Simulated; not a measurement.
CH$_{5}$FO$_{2}$Ti: several calculations on one system

### Relaxation

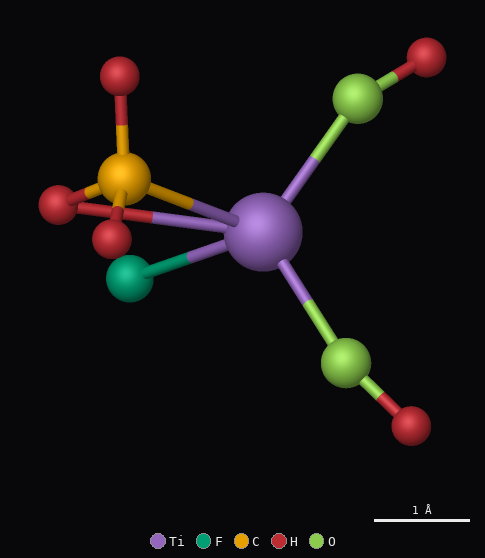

CH₅FO₂Ti, before the relaxation. The picture is a ball-and-stick view, seen at a tilt.

The run was meant to prepare an end point of a later path (reaction) calculation, from a guessed geometry; whether the relaxed structure still is that end point isn't judged here.

Theory: RKS PBE/def2-SVP.

Input
```yaml
crystal:
  periodic: [false, false, false]
  atoms:
    - { symbol: Ti, position_ang: [-0.286624, -0.413912, -0.23265] }
    - { symbol: F, position_ang: [0.998551, -2.012914, -0.188187] }
    - { symbol: C, position_ang: [1.100816, 0.77124, 0.676073] }
    - { symbol: H, position_ang: [1.732568, -0.127094, 0.671946] }
    - { symbol: O, position_ang: [-0.613426, 0.209248, -1.846789] }
    - { symbol: O, position_ang: [-1.699467, -0.572968, 0.818023] }
    - { symbol: H, position_ang: [0.856148, 1.102616, 1.70289] }
    - { symbol: H, position_ang: [1.531869, 1.582509, 0.061171] }
    - { symbol: H, position_ang: [-1.043152, 0.390667, -2.697866] }
    - { symbol: H, position_ang: [-2.577282, -0.929494, 1.03539] }
basis:
  gaussian: { orbitals: def2-SVP }
hamiltonian:
  xc: pbe
relax:
  f_tol: 0.03
  max_steps: 50
```

Run as
```bash
dft run input.yaml --threads 2 --pin off --max-ram 3072MiB --backend cpu --events-out ev --progress --plain --runs-dir out
```

Where does the relaxation end?

Answer. Over 18 accepted moves (20 points after the start) the energy falls by 0.937 eV. Largest force component: 2.7 eV/Å at the start, 0.024 eV/Å at the end. The line search rejected the trial steps at points 7, 9 of the run, counted from 0. The forces were under the threshold at step 18 (counted from 0), but the run went on from there. H4 moves most after the best rigid fit: 1.12 Å. Largest moves by element: H 1.12 Å, F 0.51 Å, Ti 0.18 Å, O 0.17 Å, C 0.04 Å. Among the contacts that change: Ti1–H4 2.231 → 2.667 Å, Ti1–F2 2.052 → 1.763 Å, Ti1–C3 2.038 → 2.080 Å, Ti1–O5 1.761 → 1.791 Å. Bond angles that change, for instance: Ti1–O5–H9 162.2° → 131.2°, Ti1–C3–H4 85.1° → 109.6°, F2–Ti1–C3 91.0° → 106.9°. Among other motions, groups turn about Ti1–C3 by about 55°. Cost: 44 s on 2 threads of Intel(R) Xeon(R) Platinum 8375C CPU @ 2.90GHz (Ice Lake) (shared host), peak memory 0.18 GiB.

Step by step:

```
step  E − E(0), eV  largest force component, eV/Å      note
   0        0.0000                         2.7154          
   1       -0.6299                         1.4118          
   2       -0.7592                         1.7108          
   3       -0.8409                         0.9353          
   4       -0.8691                         0.3471          
   5       -0.8794                         0.2611          
   6       -0.8932                         0.0787          
   7       -0.7857                         1.4355  rejected
   8       -0.8997                         0.1061          
   9       -0.8976                         0.2988  rejected
  10       -0.9022                         0.0395          
  11       -0.9036                         0.0757          
  12       -0.9052                         0.1232          
  13       -0.9061                         0.2012          
  14       -0.9127                         0.1427          
  15       -0.9249                         0.1163          
  16       -0.9282                         0.2065          
  17       -0.9323                         0.1051          
  18       -0.9356                         0.0189          
  19       -0.9360                         0.1309          
  20       -0.9371                         0.0238
```

Final geometry:

```xyz
10

Ti   -0.1921   -0.5285   -0.3396
F     0.6354   -2.0734   -0.5349
C     1.1115    0.7291    0.6820
H     1.3834    0.2715    1.6581
O    -0.4914    0.2610   -1.9195
O    -1.6630   -0.6325    0.6641
H     0.6335    1.7153    0.8646
H     2.0313    0.8769    0.0758
H    -1.2810    0.7050   -2.2747
H    -2.1676   -1.3246    1.1239
```

After the run, drawn alike:

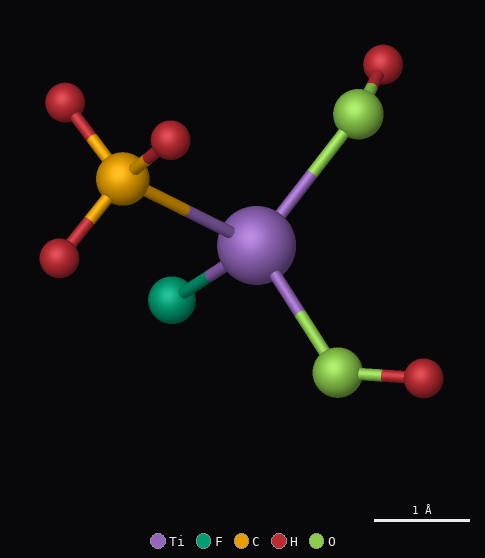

### Relaxation

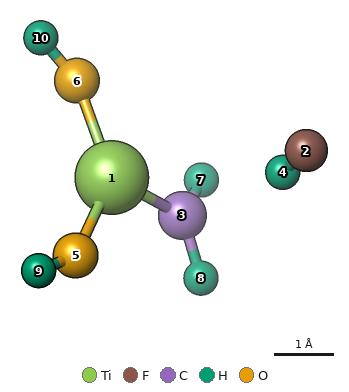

This is the input geometry for a relaxation of CH5FO2Ti. The picture is a ball-and-stick view, seen at a tilt.

The run was meant to prepare an end point of a later path (reaction) calculation, from a guessed geometry; whether the relaxed structure still is that end point isn't judged here.

The calculation used RKS PBE/def2-SVP.

Input file:
```yaml
crystal:
  periodic: [false, false, false]
  atoms:
    - { symbol: Ti, position_ang: [-0.649629, 0.098163, -0.240294] }
    - { symbol: F, position_ang: [2.043279, -2.026314, 0.20171] }
    - { symbol: C, position_ang: [0.792105, 0.939978, 0.616171] }
    - { symbol: H, position_ang: [1.896304, -1.139681, 0.421771] }
    - { symbol: O, position_ang: [-0.686129, 0.471895, -1.997983] }
    - { symbol: O, position_ang: [-1.877526, -0.469156, 0.941048] }
    - { symbol: H, position_ang: [0.87373, 1.020538, 1.720942] }
    - { symbol: H, position_ang: [1.546637, 1.548496, 0.073883] }
    - { symbol: H, position_ang: [-1.179993, 0.402655, -2.830854] }
    - { symbol: H, position_ang: [-2.758778, -0.846675, 1.093606] }
basis:
  gaussian: { orbitals: def2-SVP }
hamiltonian:
  xc: pbe
relax:
  f_tol: 0.03
  max_steps: 50
```

Command:
```bash
dft run input.yaml --threads 2 --pin off --max-ram 3072MiB --backend cpu --events-out ev --progress --plain --runs-dir out
```

Predict the outcome.

Answer. The largest moves after the best rigid fit, 1.72 Å, are those of F2 and H4. Largest moves by element: H 1.72 Å, F 1.70 Å, Ti 0.78 Å, O 0.71 Å, C 0.42 Å. Near-neighbour distances that change, for instance: F2–H4 0.925 → 3.277 Å, Ti1–F2 3.458 → 1.763 Å, C3–H4 2.363 → 1.111 Å, Ti1–H4 2.907 → 2.660 Å. New bonds form, among them: C3–H4 (2.36 → 1.11 Å), Ti1–F2 (3.46 → 1.76 Å). Bonds break, among them: F2–H4 (0.93 → 3.28 Å). Bond angles that change, for instance: O5–Ti1–O6 134.0° → 112.6°, Ti1–O5–H9 146.6° → 130.9°, Ti1–C3–H7 122.9° → 109.7°. The energy falls by 91.1 kcal/mol in 25 accepted moves (27 points after the start). Largest force component: 1.5 eV/Å at the start, 0.022 eV/Å at the end. The line search rejected the trial steps at points 19, 22 of the run, counted from 0. The forces were under the threshold at step 23 (counted from 0), but the run went on from there. Cost: 59 s on 2 threads of Intel(R) Xeon(R) Platinum 8375C CPU @ 2.90GHz (Ice Lake), on a shared host, peak memory 0.18 GiB.

History of the run:

```csv
step,"E − E(0), kcal/mol","largest force component, eV/Å",note
0,0.00,1.4793,
1,-4.40,0.7723,
2,-10.05,1.0514,
3,-16.16,1.1926,
4,-21.61,1.5590,
5,-27.25,1.4166,
6,-38.97,2.6180,
7,-58.41,1.9680,
8,-68.72,3.8471,
9,-79.40,1.4368,
10,-85.01,0.8858,
11,-87.52,1.0077,
12,-88.93,0.4914,
13,-89.05,1.1746,
14,-89.37,0.5319,
15,-89.41,0.1745,
16,-90.13,0.2106,
17,-90.34,0.2998,
18,-90.57,0.2571,
19,-89.94,0.8951,rejected
20,-90.70,0.2348,
21,-90.85,0.1071,
22,-90.84,0.4079,rejected
23,-90.96,0.0284,
24,-91.03,0.0860,
25,-91.06,0.2270,
26,-91.12,0.0467,
27,-91.14,0.0224,
```

The structure at the end:

```xyz
10

Ti   -0.2468   -0.5700   -0.2388
F     0.3622   -2.2083   -0.0054
C     1.1503    0.7124    0.6163
H     2.1400    0.5408    0.1423
O    -0.3067   -0.1290   -1.9744
O    -1.7847   -0.2439    0.6042
H     1.2239    0.5131    1.7065
H     0.8505    1.7697    0.4592
H    -0.9857    0.3409   -2.4888
H    -2.4029   -0.7259    1.1788
```

The end point in the same view:

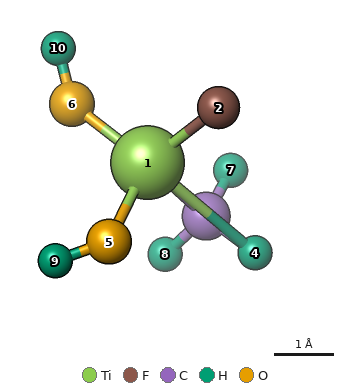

Limits of the set-up: the start holds two separate molecules, 2.4 Å apart at their closest, whose relative position is a soft coordinate and is computed without a dispersion correction.

### Path

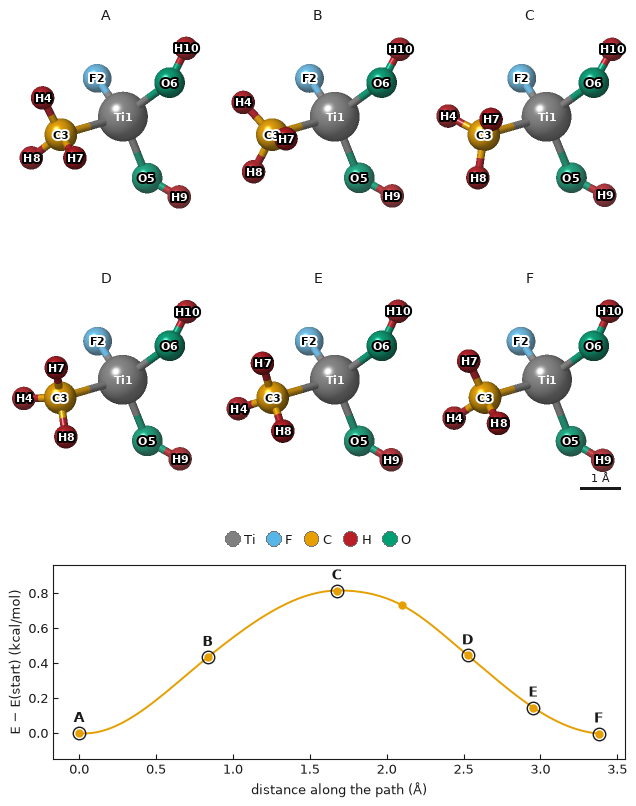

NEB run on CH$_{5}$FO$_{2}$Ti. Images are numbered from 0 (start) to 6 (end). Frames A to F are images 0, 1, 2, 4, 5, 6. Style: ball-and-stick. Shown at a tilt.

Method: RKS PBE/def2-SVP. Set-up: 5 movable images; climbing image; force threshold 0.05 eV/Å; iteration limit 60; starting path through a guess of the saddle point.

> What happens along the path, and what is the barrier?

The barrier is about 0.82 kcal/mol in both directions, with image 2 at the top; the ends have the same energy. No bond forms or breaks between the ends. The band is converged. At the top, the vibrational analysis gives one imaginary mode (112i cm⁻¹), as a transition state must have.

The run took 5.2 min on 2 threads of Intel(R) Xeon(R) Platinum 8375C CPU @ 2.90GHz (Ice Lake), with other jobs on the host, peak memory 0.18 GiB.
